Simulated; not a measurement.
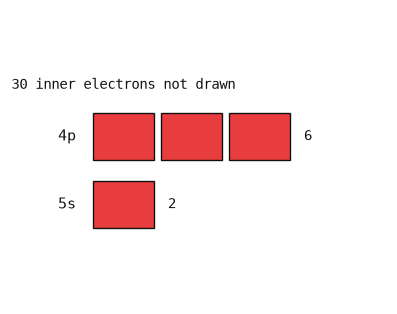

**Figure 1.** The outer shells as the input fills them: a box for each of the 2l + 1 orbitals, shaded by the share of the shell that is filled, with the electron count at the right.

Atomic calculation, with input and output: Sr

- system: a free Sr atom in the configuration [Kr] 5s2. The speed of light is set to 102.777 atomic units.
- method: Dirac Kohn-Sham, LDA (Slater exchange, Perdew-Wang correlation), spin-unpolarised, spherical densities, point nucleus (the in-house radial solver)

### The input
```
Z 38
configuration [Kr] 5s2
relativity Dirac
functional lda,pw
spin unpolarised
j_filling average
nucleus point
c 102.777
```

Energies in input and log are in hartree, lengths in bohr.

Hardware: 1 CPU thread, shared host.

### The program's output
```
1s1/2   1   2.0000        -594.31074708
2s1/2   1   2.0000         -81.40373715
2p1/2   1   2.0000         -74.07238532
2p3/2   1   4.0000         -69.44244306
3s1/2   1   2.0000         -12.60264060
3p1/2   1   2.0000          -9.95715825
3p3/2   1   4.0000          -9.24179631
3d3/2   1   4.0000          -4.69742665
3d5/2   1   6.0000          -4.57850467
4s1/2   1   2.0000          -1.54422915
4p1/2   1   2.0000          -0.89084043
4p3/2   1   4.0000          -0.81076952
5s1/2   1   2.0000          -0.13548094
Etot -3215.0478984880574
Ekin 3396.2779703323185
Encl -7843.015261799824
Eh 1334.381722675549
Exc -102.69232969610135
err 3.2705833355732694e-10
it 14
```

### Slater integrals of the outer shells (hartree)

| integral | value |
| --- | --- |
| F0(5s1/2,5s1/2) | 0.2138 |
| F0(5s1/2,4p3/2) | 0.2710 |
| G1(5s1/2,4p3/2) | 0.0200 |
| F0(5s1/2,4p1/2) | 0.2721 |
| G1(5s1/2,4p1/2) | 0.0180 |
| F0(5s1/2,4s1/2) | 0.2751 |
| G0(5s1/2,4s1/2) | 0.0109 |
| F0(4p3/2,4p3/2) | 0.5693 |
| F2(4p3/2,4p3/2) | 0.2966 |
| F0(4p3/2,4p1/2) | 0.5809 |
| F2(4p3/2,4p1/2) | 0.3022 |
| G0(4p3/2,4p1/2) | 0.5781 |
| G2(4p3/2,4p1/2) | 0.3016 |
| F0(4p3/2,4s1/2) | 0.6149 |
| G1(4p3/2,4s1/2) | 0.4048 |
| F0(4p1/2,4p1/2) | 0.5933 |
| F2(4p1/2,4p1/2) | 0.3092 |
| F0(4p1/2,4s1/2) | 0.6300 |
| G1(4p1/2,4s1/2) | 0.4234 |
| F0(4s1/2,4s1/2) | 0.6750 |

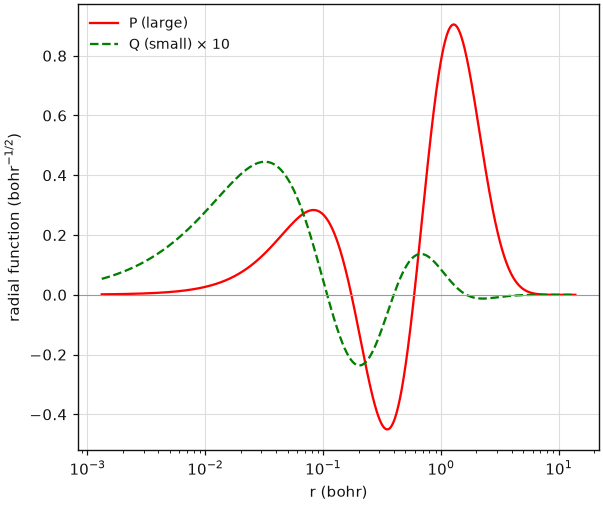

**Figure 2.** The large and small radial components of the 4p1/2 spinor. The spinor has κ = 1: the large component has l = 1 and 2 radial nodes (r = 0.174 and 0.593 bohr), the small one has l = 0. The small component carries 0.026 % of the norm; ⟨r⟩ = 1.52 bohr and the eigenvalue is −24.2 eV.

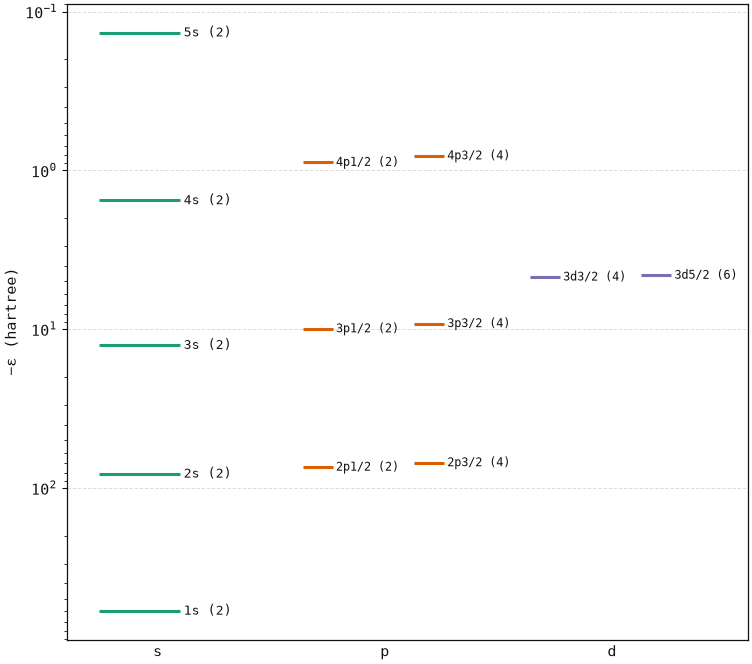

**Figure 3.** All occupied levels, on a logarithmic scale of binding energy, are drawn (occupations in brackets, the lower j at the left of each column). The highest occupied level is 5s at −0.135 hartree. The highest 6 occupied levels, from the top down, are 5s (−0.135 hartree), 4p3/2 (−0.811 hartree), 4p1/2 (−0.891 hartree), 4s (−1.54 hartree), 3d5/2 (−4.58 hartree), 3d3/2 (−4.70 hartree). Spin-orbit splittings: 4p 0.0801 hartree, 3d 0.119 hartree, 3p 0.715 hartree, 2p 4.63 hartree.

### Summary

```
                       quantity                value
                        outcome            converged
                   total energy   −3215.0479 hartree
                 kinetic energy    3396.2780 hartree
        electron–nucleus energy   −7843.0153 hartree
                 Hartree energy    1334.3817 hartree
    exchange–correlation energy  −102.692330 hartree
radius at density 0.001 e/bohr³            5.20 bohr
                 SCF iterations                   14
```

### Notes

The speed of light is 0.75 times its true value, so the relativistic shifts and splittings are not those of the real element.

The run behind this took 0.08 s (wall time) on one thread (processor not recorded).
